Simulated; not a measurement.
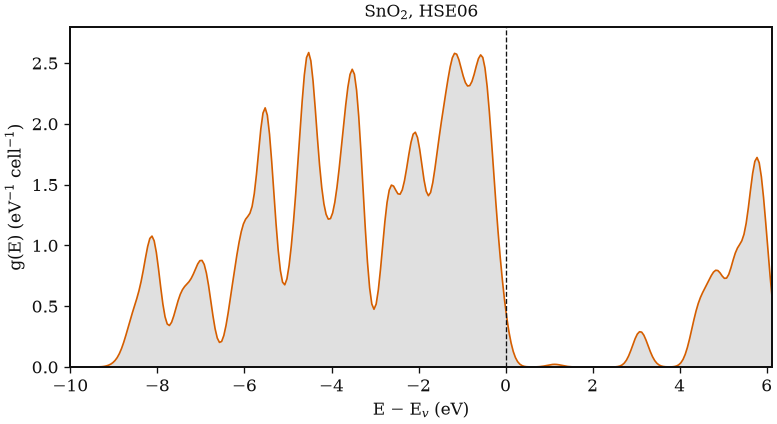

Density of states. Energies are counted from the top of the valence band. The curve is built from the levels of the k mesh with Gaussians 0.4 eV wide, which also blur the band edges.

Structure: SnO₂, space group I4/mmm (No. 139), 3 atoms in the cell, fluorite type, uniaxial (z) strain +3.6%; a = 3.65 Å, b = 3.65 Å, c = 3.58 Å, α = 60.59°, β = 60.59°, γ = 58.82°.

DFT, HSE06, plane waves, PAW, no spin polarisation, 6×6×6 k mesh, 420 eV cutoff.

### Is there a gap at the Fermi level, and how wide?

There is a gap; over the k points computed it is 1.12 eV (indirect; the smallest direct gap is 2.45 eV).

### How wide is the upper valence band?

The upper group of valence states starts about 8.9 eV under the valence-band top, with a gap beneath it; it holds about 12 electrons a cell.

The cell is at −10 GPa in this functional.

The HSE06 single point behind this (3 atoms in its input) took 27 s on 4 threads (processor not recorded). The command was `dft run input.yaml --threads 4 --pin off --max-ram 3686MiB --backend cpu --events-out ev --progress --plain --runs-dir out`. The program was a development build.
